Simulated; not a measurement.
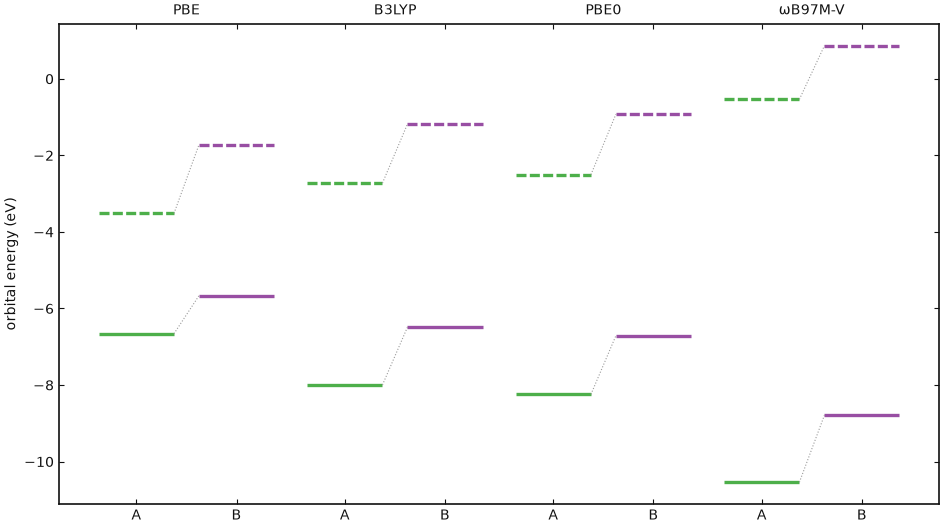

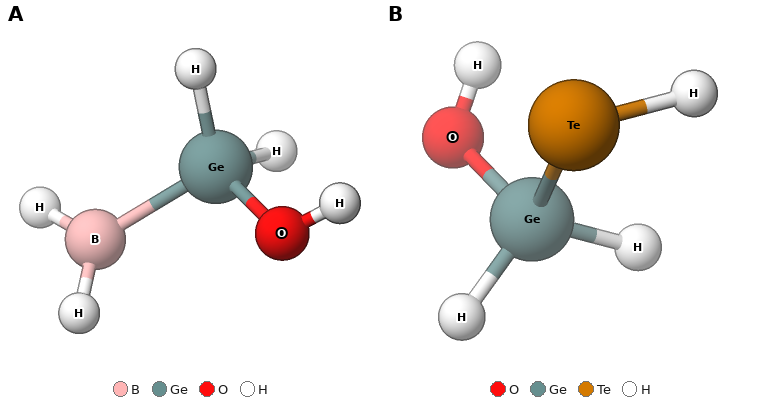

One change: A, BGeH₅O (SMILES [BH2][GeH2][OH]), becomes B, GeH₄TeO (SMILES [OH][GeH2][TeH]). BH₂ on Ge is replaced by TeH. HOMO (solid) and LUMO (dashed) computed in def2-TZVPP at PBE0-D4/def2-TZVP geometries, both minima by their frequencies, gas phase. Empty levels above zero depend strongly on the basis.

**What does the change do to HOMO and LUMO?**

PBE: the HOMO rises by 0.99 eV, the LUMO rises by 1.80 eV, and the separation goes from 3.14 to 3.94 eV. B3LYP: the HOMO rises by 1.51 eV, the LUMO rises by 1.54 eV, and the separation goes from 5.27 to 5.31 eV. PBE0: the HOMO rises by 1.54 eV, the LUMO rises by 1.58 eV, and the separation goes from 5.74 to 5.79 eV. ωB97M-V: the HOMO rises by 1.75 eV, the LUMO rises by 1.40 eV, and the separation goes from 10.00 to 9.65 eV.

**Do the functionals agree on the effect?**

They agree on the direction for both levels; the HOMO shift lies between 0.99 and 1.75 eV and the LUMO shift between 1.40 and 1.80 eV, while the separations themselves differ by up to 6.9 eV between functionals.

Known limits of this run: core potentials past krypton; spin-orbit coupling is left out, and with Te it can shift these values.
